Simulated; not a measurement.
# Os(0001) + 3 layers Al(111) / 4.0 Å vacuum / Os(0001): current against voltage, part 2 of 2

Aim: the current through Os(0001) + 3 layers Al(111) / 4.0 Å vacuum / Os(0001) against voltage, with the density solved under bias.

unnamed code; plane-wave DFT, PBE, PAW files; density and current solved under bias between two reservoirs (Landauer), atoms on ideal sites; PAW set soft_1 (the session's first sound run).

So far. Step 2 (Current against voltage): The biased cycles converged, and the potential of a lead differs from one period to the next by at most 145 meV, more than the few hundredths of an eV wanted.

**3. Slope of the curve**

This step: plane-wave DFT, PBE, PAW files; density and current solved under bias between two reservoirs (Landauer), differences of the sweep; PAW set soft_1.

dI/dV by differences against bias:

| bias (V) | dI/dV by differences (G0 a cell) |
| --- | --- |
| -0.750 | 0.171 |
| -0.250 | 0.187 |
| 0.250 | 0.221 |
| 0.750 | 0.156 |

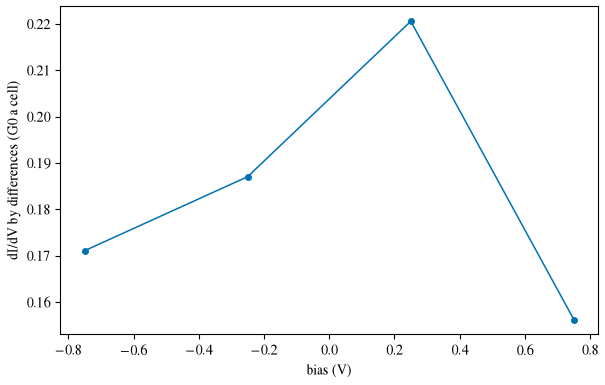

dI/dV by differences, plotted against bias.

Rectification, by row:

```csv
|V| (V),I(+V) / |I(-V)|
0.5,1.179
1,1.052
```

**4. The same junction, with changed settings**

The run is repeated with changed settings as a check of sensitivity.

This step: plane-wave DFT, PBE, PAW files; density and current solved under bias between two reservoirs (Landauer), atoms on ideal sites; changed: kpoints.mp_grid.shift = [0.5, 0.5, 0.0], kpoints.mp_grid.grid = [12, 12, 1]; PAW set soft_1.

The input, input.yaml:

```yaml
crystal:
  lattice:
    - [2.7341, 0.0, 0.0]
    - [-1.36705, 2.3678000565, 0.0]
    - [0.0, 0.0, 73.0003467289]
  atoms:
    - { symbol: Os, position: [0.3333333333, 0.6666666667, 0.0958899555] }
    - { symbol: Os, position: [0.6666666667, 0.3333333333, 0.1254768013] }
    - { symbol: Os, position: [0.3333333333, 0.6666666667, 0.1550636471] }
    - { symbol: Os, position: [0.6666666667, 0.3333333333, 0.1846504928] }
    - { symbol: Os, position: [0.3333333333, 0.6666666667, 0.2142373386] }
    - { symbol: Os, position: [0.6666666667, 0.3333333333, 0.2438241844] }
    - { symbol: Os, position: [0.3333333333, 0.6666666667, 0.2734110301] }
    - { symbol: Os, position: [0.6666666667, 0.3333333333, 0.3029978759] }
    - { symbol: Os, position: [0.3333333333, 0.6666666667, 0.3325847217] }
    - { symbol: Os, position: [0.6666666667, 0.3333333333, 0.3621715675] }
    - { symbol: Os, position: [0.3333333333, 0.6666666667, 0.3917584132] }
    - { symbol: Os, position: [0.6666666667, 0.3333333333, 0.421345259] }
    - { symbol: Al, position: [0.0, 0.0, 0.4536830417] }
    - { symbol: Al, position: [0.3333333333, 0.6666666667, 0.4887717612] }
    - { symbol: Al, position: [0.6666666667, 0.3333333333, 0.5238604807] }
    - { symbol: Os, position: [0.3333333333, 0.6666666667, 0.578654741] }
    - { symbol: Os, position: [0.6666666667, 0.3333333333, 0.6082415868] }
    - { symbol: Os, position: [0.3333333333, 0.6666666667, 0.6378284325] }
    - { symbol: Os, position: [0.6666666667, 0.3333333333, 0.6674152783] }
    - { symbol: Os, position: [0.3333333333, 0.6666666667, 0.6970021241] }
    - { symbol: Os, position: [0.6666666667, 0.3333333333, 0.7265889699] }
    - { symbol: Os, position: [0.3333333333, 0.6666666667, 0.7561758156] }
    - { symbol: Os, position: [0.6666666667, 0.3333333333, 0.7857626614] }
    - { symbol: Os, position: [0.3333333333, 0.6666666667, 0.8153495072] }
    - { symbol: Os, position: [0.6666666667, 0.3333333333, 0.8449363529] }
    - { symbol: Os, position: [0.3333333333, 0.6666666667, 0.8745231987] }
    - { symbol: Os, position: [0.6666666667, 0.3333333333, 0.9041100445] }
kpoints:
  mp_grid: { grid: [12, 12, 1], shift: [0.5, 0.5, 0.0] }
hamiltonian:
  xc: pbe
  pseudopotentials: { kind: paw, paw: { folder: soft_1 } }
scf:
  occupations: { method: fermi_dirac, width: 0.1 }
  max_iter: 80
output:
  current_voltage:
    leads: [[5, 7], [20, 22]]
    bias: [0.5, -0.5, 1.0, -1.0]
    kmesh: [18, 18]
    de: 0.036
    electrode_ends: [14, 15]
  write_potential: true
  write_density: true
  volumetric_format: npy
```

On the command line:

```
> dft run input.yaml --threads 4 --pin off --max-ram 15360MiB --backend cpu --events-out ev --progress --plain --runs-dir out
```

Numbers of over 12 decimals in the logs are rounded to 6 here.

What it wrote:

```text
Warning: crystal.symmetry: narrowed to the stabiliser of the k-point mesh — unitary ops 6 → 2; excluded 4 operations that carry a point of the 12×12×1 mesh (shift [0.5, 0.5, 0]) off the mesh (the run samples exactly the mesh kpoints.mp_grid names, as under crystal.symmetry.detect: false, and its converged state has the mesh's symmetry, not the crystal's; ε∞, the Born charges and the force constants of a linear response (`dielectric:` by the response, `phonons.method: dfpt`) are averaged over those of the crystal's operations that the state keeps within a tolerance, where `mesh_tensors`, `unaveraged_element` or `gamma_mean_max_change_ev_ang2` stands beside them; [rest of the remark cut]
[...]
Crystal: 27 atoms, lattice volume = 472.590 Å³
Basis set: ecut = 420 eV, 9285 PW (Γ)
Bands: 236, of which v1, the nominal top of the filled ones, is band 197 counted from 1 (196 counted from 0)
Symmetry: 2 space group operations
k-points: 42 of 144 (time reversal used)
[...]
SCF iter   1: F=—  HF=-274875.253110 eV  |F-HF|=—  |Δ(HF+E_count)|=         —  Δρ=5.18e-2  dr2=5.29e1  ethr=3.10e-3  ⟨swp⟩=7.3  Hψ=39410  notcnv=0  defer=15
[...]
SCF iter  11: F=-274870.822109 eV  HF=-274870.822109 eV  |F-HF|=8.61e-9  |Δ(HF+E_count)|=   5.66e-8  Δρ=2.28e-6  dr2=3.77e-8  ethr=2.54e-11  ⟨swp⟩=8.8  Hψ=35704  notcnv=0
SCF 1 converged in 11 iterations: F = -274870.822109 eV  dr2 = 3.77e-8
[...]
bias +0 V, iteration  1: dr2 8.59e-2 eV, mean Fermi level 18.3647 eV
bias +0 V, iteration  2: dr2 1.83e-3 eV, mean Fermi level 18.3661 eV
bias +0 V, iteration  3: dr2 4.44e-4 eV, mean Fermi level 18.3662 eV
bias +0 V, iteration  4: dr2 1.77e-5 eV, mean Fermi level 18.3664 eV
bias +0 V, iteration  5: dr2 2.11e-6 eV, mean Fermi level 18.3665 eV
bias +0 V, iteration  6: dr2 1.87e-7 eV, mean Fermi level 18.3666 eV
bias +0 V, iteration  7: dr2 1.60e-8 eV, mean Fermi level 18.3666 eV
bias +0.5 V, iteration  1: dr2 4.55e2 eV, mean Fermi level 18.3552 eV
bias +0.5 V, iteration  2: dr2 1.01e2 eV, mean Fermi level 18.3582 eV
bias +0.5 V, iteration  3: dr2 3.36e-1 eV, mean Fermi level 18.3550 eV
bias +0.5 V, iteration  4: dr2 5.50e-3 eV, mean Fermi level 18.3548 eV
bias +0.5 V, iteration  5: dr2 1.55e-4 eV, mean Fermi level 18.3546 eV
bias +0.5 V, iteration  6: dr2 1.87e-5 eV, mean Fermi level 18.3547 eV
bias +0.5 V, iteration  7: dr2 3.13e-6 eV, mean Fermi level 18.3547 eV
bias +0.5 V, iteration  8: dr2 2.32e-7 eV, mean Fermi level 18.3547 eV
bias +0.5 V, iteration  9: dr2 3.27e-8 eV, mean Fermi level 18.3546 eV
bias -0.5 V, iteration  1: dr2 5.14e-1 eV, mean Fermi level 18.3860 eV
bias -0.5 V, iteration  2: dr2 3.86e-2 eV, mean Fermi level 18.3857 eV
bias -0.5 V, iteration  3: dr2 9.80e-4 eV, mean Fermi level 18.3856 eV
bias -0.5 V, iteration  4: dr2 3.15e-5 eV, mean Fermi level 18.3856 eV
bias -0.5 V, iteration  5: dr2 3.70e-6 eV, mean Fermi level 18.3855 eV
bias -0.5 V, iteration  6: dr2 5.28e-7 eV, mean Fermi level 18.3855 eV
bias -0.5 V, iteration  7: dr2 5.24e-8 eV, mean Fermi level 18.3855 eV
bias +1 V, iteration  1: dr2 1.51e0 eV, mean Fermi level 18.3411 eV
bias +1 V, iteration  2: dr2 1.42e-1 eV, mean Fermi level 18.3430 eV
bias +1 V, iteration  3: dr2 4.08e-3 eV, mean Fermi level 18.3435 eV
bias +1 V, iteration  4: dr2 3.34e-4 eV, mean Fermi level 18.3437 eV
bias +1 V, iteration  5: dr2 5.80e-5 eV, mean Fermi level 18.3432 eV
bias +1 V, iteration  6: dr2 4.77e-6 eV, mean Fermi level 18.3433 eV
bias +1 V, iteration  7: dr2 7.51e-7 eV, mean Fermi level 18.3433 eV
bias +1 V, iteration  8: dr2 1.82e-7 eV, mean Fermi level 18.3433 eV
bias +1 V, iteration  9: dr2 2.87e-8 eV, mean Fermi level 18.3433 eV
bias -1 V, iteration  1: dr2 6.80e0 eV, mean Fermi level 18.4146 eV
bias -1 V, iteration  2: dr2 2.19e-1 eV, mean Fermi level 18.4132 eV
bias -1 V, iteration  3: dr2 5.13e-3 eV, mean Fermi level 18.4136 eV
bias -1 V, iteration  4: dr2 2.39e-4 eV, mean Fermi level 18.4137 eV
bias -1 V, iteration  5: dr2 1.88e-4 eV, mean Fermi level 18.4130 eV
bias -1 V, iteration  6: dr2 2.43e-5 eV, mean Fermi level 18.4131 eV
bias -1 V, iteration  7: dr2 2.37e-6 eV, mean Fermi level 18.4132 eV
bias -1 V, iteration  8: dr2 2.19e-7 eV, mean Fermi level 18.4132 eV
bias -1 V, iteration  9: dr2 2.46e-8 eV, mean Fermi level 18.4132 eV
transmission: 502 of 4914 steps passed
transmission: 988 of 4914 steps passed
[...]
transmission: 4914 of 4914 steps passed
[...]
SCF converged after 11 iterations
Free energy (F): -274870.822109 eV
[...]
Internal energy: -274870.208100 eV  (E = F + TS)
E sigma→0 (E₀):  -274870.515105 eV
Entropy (-TS):   -0.614009 eV (-22.741 meV/atom)
Fermi energy:    18.360377 eV
[...]
--- Band table (eV; the first three rows and the last of 42) ---
  k-point 0: bands = [... 193 lower, 16.7386, 16.7527, 16.7849, 16.9933, 17.1080, 17.1266, 17.1678, 17.2060, ... 35 higher]
  k-point 1: bands = [... 193 lower, 16.7742, 16.8243, 16.8258, 16.8734, 16.9508, 16.9717, 17.0235, 17.0798, ... 35 higher]
  k-point 2: bands = [... 193 lower, 17.2178, 17.2610, 17.3226, 17.4140, 17.5137, 17.6009, 17.6593, 17.6869, ... 35 higher]
  k-point 41: bands = [... 193 lower, 19.7943, 20.0276, 20.1442, 20.2123, 20.2242, 20.2320, 20.2605, 20.3304, ... 35 higher]
--- Current–voltage curve ---
[...]
electrodes : end at 38.24 and 42.24 Å
  density    : 268 bands, filled at a thermal energy of 1.000e-1 eV; current at 300 K
[...]
-0.5    -7.3580e-6          -7.3625e-6           -7.3644e-6       1.9065e-9     -0.423          -4.95e-3           69.8   7
[...]
-1    -1.3662e-5          -1.2970e-5           -1.3691e-5       1.3547e-8     -0.829          -8.01e-3          125.3   9
  At 0 V the conductance is 1.7126e-5 S, 2.6454e14 S/m².
```

Elapsed: 57 min, on 4 threads of Arm Neoverse V1, shared host; peak memory 5.7 GiB.

This step gave:

- free energy: -274870.8221 eV
- energy at zero smearing: -274870.5151 eV
- Fermi energy: 18.36 eV
- conductance at 0 V: 2.65e14 S/m²
- conductance at 0 V per cell: 0.2210 G₀
- current at 0.5 V: 8.72e-6 A
- voltage drop at 0.5 V: 0.4233 V
- current at -0.5 V: -7.36e-6 A
- voltage drop at -0.5 V: -0.4234 V
- current at 1 V: 1.50e-5 A
- voltage drop at 1 V: 0.8672 V
- current at -1 V: -1.37e-5 A
- voltage drop at -1 V: -0.8293 V
- I/V at the lowest positive bias, per cell: 0.2251 G₀

Cell area 6.474 Å². The current through one cell, I by bias:

```
bias (V)  current through one cell, I (μA)
  -1.000                             -13.7
  -0.500                             -7.36
   0.000                                 0
   0.500                              8.72
   1.000                              15.0
```

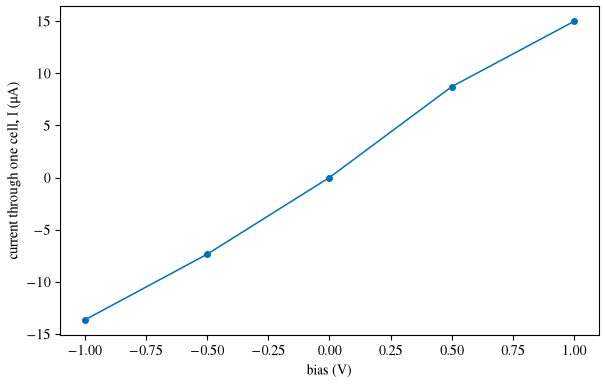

Current through one cell, I, plotted against bias.

Curves for up to five of the biases; the window between the two Fermi levels is ±V/2. Transmission per spin, zone mean against energy, zero at the mean Fermi level; read off at these points:

```
energy (eV)    0 V  0.5 V  -0.5 V    1 V   -1 V
      -0.60      -      -       -  0.110  0.155
      -0.40      -  0.162   0.229  0.144  0.202
      -0.20  0.216  0.219   0.183  0.166  0.209
      -0.11  0.249  0.274   0.186  0.207  0.166
      -0.07  0.230  0.279   0.197  0.224  0.152
       0.00  0.217  0.239   0.179  0.253  0.152
       0.07  0.214  0.203   0.200  0.288  0.231
       0.20  0.198  0.201   0.192  0.203  0.151
       0.25  0.207  0.197   0.235  0.211  0.171
       0.29      -  0.224   0.248  0.176  0.157
       0.40      -  0.187   0.184  0.180  0.133
       0.60      -      -       -  0.194  0.103
```

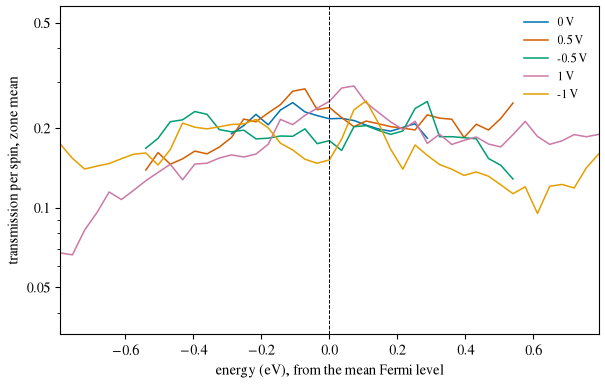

Transmission per spin, zone mean against energy.

Table of open channels of the leads at 0 V, zone mean by energy, zero at the Fermi level:

```
energy (eV)  channels left  channels right
     -0.288           1.23            1.23
     -0.252           1.23            1.23
     -0.216           1.23            1.23
     -0.180           1.21            1.21
     -0.144           1.27            1.21
     -0.108           1.28            1.28
     -0.072           1.19            1.19
     -0.036           1.23            1.23
      0.000           1.23            1.23
      0.036           1.23            1.26
      0.072           1.21            1.21
      0.108           1.21            1.21
      0.144           1.21            1.21
      0.180           1.21            1.21
      0.216           1.21            1.21
      0.252           1.21            1.21
      0.288           1.17            1.17
```

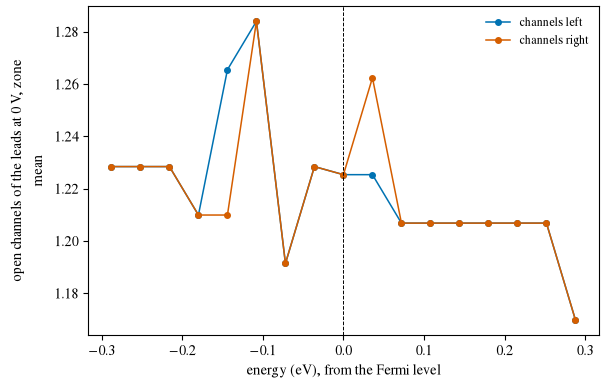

Open channels of the leads at 0 V, zone mean against energy.

Table of Hartree potential energy less that at 0 V, planar mean by z:

| z (Å) | 0.5 V (eV) | -0.5 V (eV) | 1 V (eV) | -1 V (eV) |
| --- | --- | --- | --- | --- |
| 0 | -0.0119 | 0.0187 | -0.0248 | 0.0450 |
| 10 | 0.237 | -0.231 | 0.476 | -0.453 |
| 20 | 0.212 | -0.208 | 0.428 | -0.409 |
| 30 | 0.158 | -0.171 | 0.320 | -0.333 |
| 40 | -0.0290 | 0.0191 | -0.0446 | -0.0423 |
| 50 | -0.220 | 0.222 | -0.455 | 0.432 |
| 60 | -0.257 | 0.265 | -0.514 | 0.540 |
| 70 | -0.155 | 0.162 | -0.312 | 0.332 |

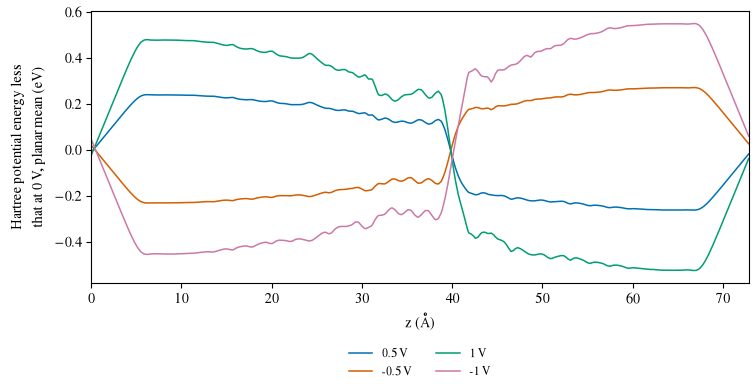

Hartree potential energy less that at 0 V, planar mean, plotted against z.

With the changed settings the conductance at 0 V moves by -3.6 % from the earlier run's 2.7e14 S/m².

**5. Results**

| Item | Value |
| --- | --- |
| conductance at 0 V | 2.7e14 S/m² |
| current density at -1 V | -2.14e14 A/m² |
| current density at -0.5 V | -1.12e14 A/m² |
| current density at 0.5 V | 1.32e14 A/m² |
| current density at 1 V | 2.25e14 A/m² |
| voltage drop at 1 V | 0.842 V |

In words: The junction passes 2.3e14 A/m² at 1 V and has a conductance of 2.7e14 S/m² at 0 V. With 0.23 G0 per surface cell the junction lies between tunnelling and contact. 84.2 % of the bias falls between the cuts in the two leads at 1 V, the rest at the reservoirs. From 0.5 to 1 V in size, I/V changes by a factor of 0.85 on the positive branch (near linear) and 0.96 on the negative one (near linear). At ±1 V the two directions differ by 5.2 % (12 % on the half mesh), too little to show a rectification. The leads' potential fails to repeat by up to 145 meV, more than the few hundredths of an eV wanted. On every other k-point the current differs by up to 4.7 % (at -0.5 V), a sign, though no proof, that the mesh serves. Spin-orbit coupling is left out, which matters for Os. Al(111) is compressed by 4.5 % in plane to fit Os(0001), at its own atomic volume.

[Logs are printed without paths, hosts, clocks, repeated set-up lines and the standing remarks that a program may print on its own settings, such as how far it seeks lower states.]

[Hosts, paths, dates, database ids (printed as entryN), source tags and the programs' standing remarks are cut or masked in the printed files.]
